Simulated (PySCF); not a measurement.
**C₄H₈O₄Si (SMILES COC(=O)[SiH2]OC(C)=O): density, localisation and related maps**

The calculation's input:

```
{"job": {"kind": "uv", "xc": "PBE0", "basis": "def2-SVPD", "nstates": 6, "ntriplets": 2}, "charge": 0, "multiplicity": 1}
C     -3.022684    -0.857977     0.146232
O     -1.734772    -0.276043    -0.030329
C     -1.691933     0.930701    -0.594498
O     -2.676939     1.530389    -0.950389
Si     0.079704     1.610920    -0.832681
O      0.999717     0.566882     0.056029
C      2.334749     0.617421     0.076738
C      2.934477    -0.415079     0.985130
O      2.948512     1.422500    -0.565431
H     -3.517285    -0.973207    -0.820228
H     -2.862649    -1.825980     0.613480
H     -3.639616    -0.219191     0.781162
H      0.437244     1.553289    -2.245196
H      0.176328     2.959280    -0.286333
H      2.926025    -0.025452     2.001986
H      3.961773    -0.612940     0.693913
H      2.340352    -1.324020     0.960503
```

Command:

```sh
OMP_NUM_THREADS=1 python probes_run.py task.json out
```

Geometry: GFN2-xTB.

Computed with PySCF 2.14.0, PBE0/def2-SVPD, SCF density, gas phase.

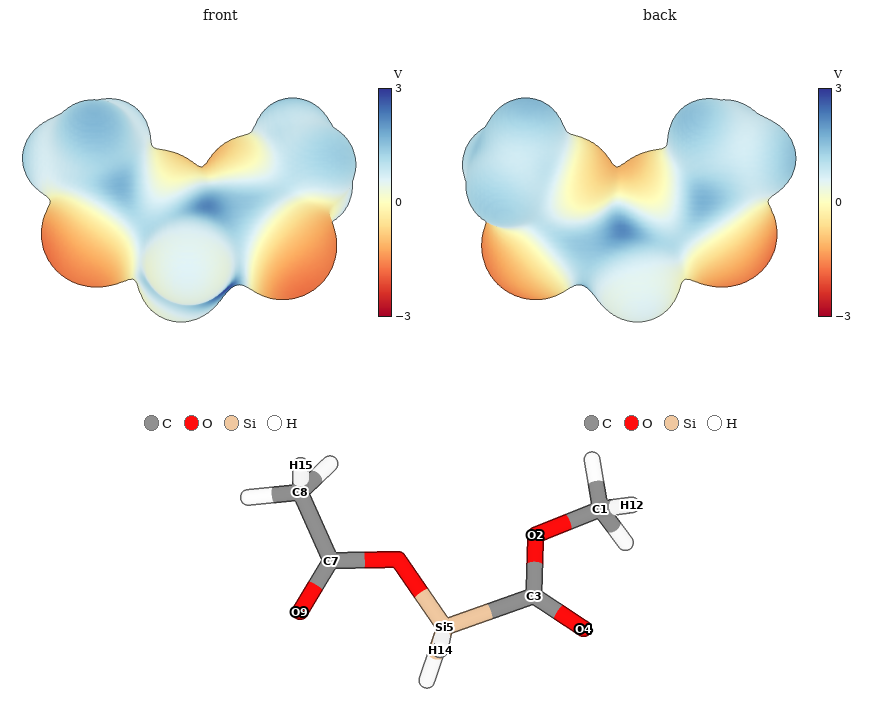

Figure 1. The electrostatic potential painted on the density surface at 0.004 e/bohr³, seen from the front and from behind; the colour scale runs from red (negative) to blue (positive). The bare structure is drawn below in the same view.

> Which sites attract a positive test charge, and which a negative one?

A positive charge is drawn to the negative regions and a negative charge to the positive ones. The most negative region (about −1.7 V, or −39 kcal/mol for a unit charge) lies over O4 and O9, the most positive (about +2.2 V, or +51 kcal/mol for a unit charge) over Si5.

> How polar is the molecule by this calculation?

Its dipole moment is 3.55 D.

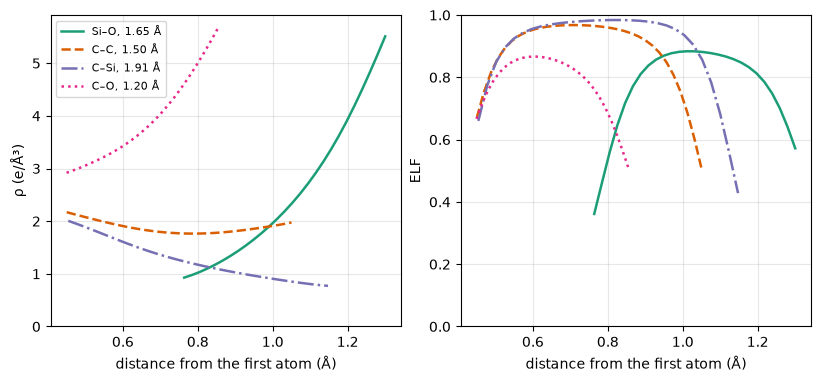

Figure 2. Total electron density and electron localisation function along straight lines between neighbouring atoms. The curves leave out the atomic cores.

> What kind of bonding do the profiles show?

Si–O (1.65 Å): ρ is about 1.1 e/Å³ halfway; the ELF peaks at about 0.90 between the atoms; a polar covalent bond.
C–C (1.50 Å): ρ is about 1.8 e/Å³ halfway; the ELF peaks at about 0.95 between the atoms, as expected for a shared electron pair.
C–Si (1.91 Å): the density is about 0.96 e/Å³ at the midpoint; the ELF peaks at about 1 between the atoms; localised, covalent bonding.
C–O (1.20 Å): ρ at the midpoint is about 3.4 e/Å³; the ELF peaks at about 0.85 between the atoms; a short, multiple covalent bond.

Cost: the TDDFT PBE0/def2-SVPD run behind this (17 atoms in its input) took 3.1 min of wall time on one thread (processor not recorded).
